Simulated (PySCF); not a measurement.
**Run report: C3H12O2Si2, NMR shielding calculation**

System: C3H12O2Si2, SMILES CC(O)(C[SiH3])O[SiH3].
Method: GIAO PBE0/pcSseg-1 NMR shielding, non-relativistic, gas phase (PySCF 2.14.0).

The geometry comes from this level: PBE0-D3(BJ)/def2-SVP. Figures and captions count atoms from 1; the log counts them from 0 in places.

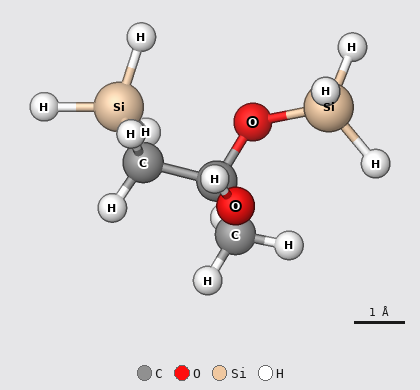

The structure as given in the input (ball-and-stick view, seen at a tilt). Bond lengths as drawn: C–C 1.52 to 1.53 Å, C–H 1.10 to 1.11 Å, C–O 1.40 to 1.42 Å, C–Si 1.90 Å, H–O 0.96 Å, H–Si 1.49 to 1.50 Å and O–Si 1.68 Å.

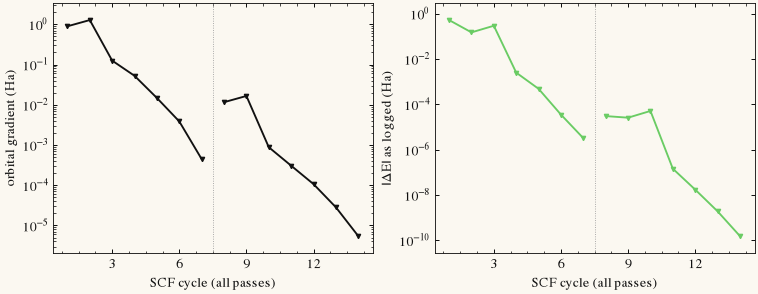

Convergence of the self-consistent field: orbital gradient and size of the energy change against the SCF cycle. The dotted line marks the change from a coarse to the final integration grid. The first 7 cycles use a coarse grid, the final grid takes over at cycle 8, and the field converges after 14 cycles in all.

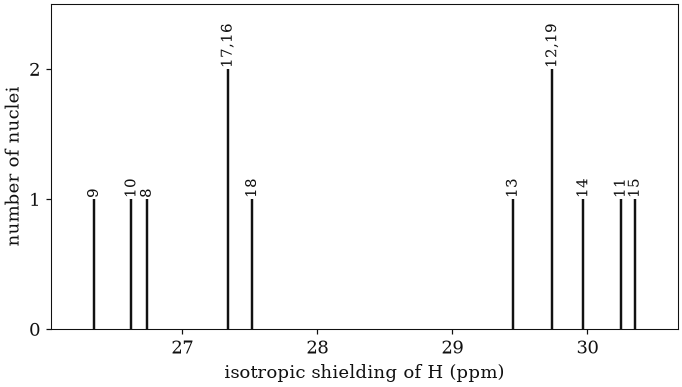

Isotropic shieldings of the hydrogen nuclei in this fixed geometry, labelled by atom number; shielding grows to the right, so chemical shift grows to the left. The least shielded is H9 (26.3 ppm), the most shielded H15 (30.4 ppm).

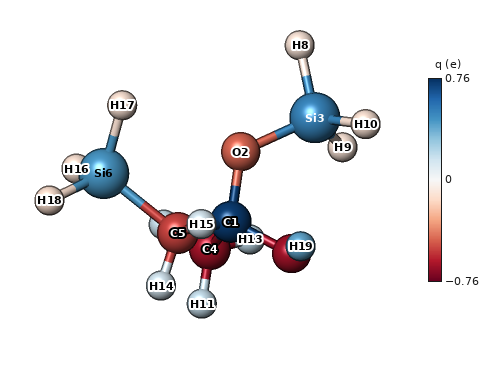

ESP-fitted charges, as the colour of each atom (ball-and-stick view, seen at a tilt; atoms are numbered from 1 in the order of the input). By element: C −0.63 to +0.72, O −0.64 to −0.44, Si +0.44 to +0.50 and H −0.12 to +0.40 e.

These pictures come from the run below.

The input
```
{"job": {"kind": "nmr", "xc": "PBE0", "basis": "pcSseg-1"}, "charge": 0, "multiplicity": 1}
C      0.335595     0.268984    -0.419662
O     -0.666376     0.536736     0.543860
Si    -1.370199     2.051360     0.715301
C     -0.311269    -0.147925    -1.728756
C      1.233724    -0.812412     0.177013
Si     0.302033    -2.228678     1.025027
O      1.051119     1.443867    -0.696881
H     -2.514896     1.822895     1.639006
H     -1.869436     2.595504    -0.581756
H     -0.435314     3.035632     1.338459
H      0.458987    -0.362757    -2.481902
H     -0.937933    -1.037034    -1.581971
H     -0.941705     0.671713    -2.100942
H      1.918934    -1.200564    -0.592413
H      1.859315    -0.353599     0.964743
H     -0.808643    -2.742427     0.168061
H     -0.241493    -1.804841     2.346400
H      1.265407    -3.351534     1.254619
H      1.650222     1.612304     0.040309
```

The first line tells a small driver script what to run in PySCF; the rest is the geometry in Å.

Launch command:
```bash
OMP_NUM_THREADS=1 python <driver script> task.json out
```

The program's output
```
coarse grid: 16120 points
cycle   1  E = -850.1891509429  dE =  5.202e-01  |g| = 8.914e-01  |ddm| = 3.707e+00
cycle   2  E = -850.0404056420  dE =  1.487e-01  |g| = 1.273e+00  |ddm| = 1.704e+00
cycle   3  E = -850.3323503175  dE = -2.919e-01  |g| = 1.250e-01  |ddm| = 1.146e+00
cycle   4  E = -850.3348476484  dE = -2.497e-03  |g| = 5.240e-02  |ddm| = 1.323e-01
cycle   5  E = -850.3353291773  dE = -4.815e-04  |g| = 1.474e-02  |ddm| = 4.691e-02
cycle   6  E = -850.3353642173  dE = -3.504e-05  |g| = 3.848e-03  |ddm| = 1.253e-02
cycle   7  E = -850.3353674158  dE = -3.199e-06  |g| = 4.460e-04  |ddm| = 3.521e-03
final grid: 144360 points
cycle   8  E = -850.3967423361  dE = -3.017e-05  |g| = 1.158e-02  |ddm| = 2.890e-02
cycle   9  E = -850.3967166860  dE =  2.565e-05  |g| = 1.654e-02  |ddm| = 1.916e-02
cycle  10  E = -850.3967675173  dE = -5.083e-05  |g| = 8.805e-04  |ddm| = 1.154e-02
cycle  11  E = -850.3967676611  dE = -1.438e-07  |g| = 3.059e-04  |ddm| = 9.897e-04
cycle  12  E = -850.3967676783  dE = -1.723e-08  |g| = 1.066e-04  |ddm| = 3.098e-04
cycle  13  E = -850.3967676802  dE = -1.898e-09  |g| = 2.828e-05  |ddm| = 9.594e-05
cycle  14  E = -850.3967676803  dE = -1.532e-10  |g| = 5.448e-06  |ddm| = 2.700e-05
converged SCF energy = -850.3967676803

GIAO shielding tensors (ppm)
atom      isotropic    diamagn.    paramagn.     s11        s22        s33       span
  0 C       85.259     240.925    -155.666     69.646     81.530    104.601     34.955
  1 O      236.779     401.335    -164.556    172.994    238.684    298.658    125.663
  2 Si     396.074     879.573    -483.499    359.686    364.614    463.922    104.236
  3 C      159.336     248.620     -89.284    137.712    155.879    184.418     46.707
  4 C      155.098     252.826     -97.728    132.661    140.699    191.932     59.271
  5 Si     420.290     878.960    -458.670    393.682    405.482    461.707     68.025
  6 O      197.708     391.927    -194.219    154.351    178.358    260.413    106.062
  7 H       26.738      29.147      -2.409     23.428     24.916     31.870      8.443
  8 H       26.347      29.138      -2.792     22.644     25.050     31.345      8.700
  9 H       26.624      29.396      -2.772     22.836     25.023     32.013      9.177
 10 H       30.247      30.235       0.011     26.496     27.696     36.548     10.052
 11 H       29.735      31.090      -1.355     25.420     29.324     34.462      9.042
 12 H       29.447      30.753      -1.306     25.332     28.657     34.353      9.021
 13 H       29.969      31.185      -1.215     25.788     28.585     35.535      9.747
 14 H       30.351      32.445      -2.094     26.629     29.983     34.441      7.812
 15 H       27.357      28.793      -1.436     23.735     26.712     31.623      7.889
 16 H       27.317      28.879      -1.562     23.527     26.300     32.123      8.595
 17 H       27.517      27.822      -0.306     24.227     25.068     33.255      9.029
 18 H       29.743      34.718      -4.975     24.041     26.484     38.705     14.665
```

Results in brief

- outcome: converged
- total energy: −850.396768 hartree
- HOMO: −8.19 eV
- LUMO: 0.40 eV
- dipole moment: 1.18 D
- isotropic shielding, C: 85.3 to 159.3 ppm
- isotropic shielding, O: 197.7 to 236.8 ppm
- isotropic shielding, Si: 396.1 to 420.3 ppm
- isotropic shielding, H: 26.3 to 30.4 ppm
- hardware: 1 CPU thread, shared host
- wall time: 41 s
- peak memory: 0.99 GiB

Hardware used: one thread of Arm Neoverse V1. The machine was shared with other jobs.
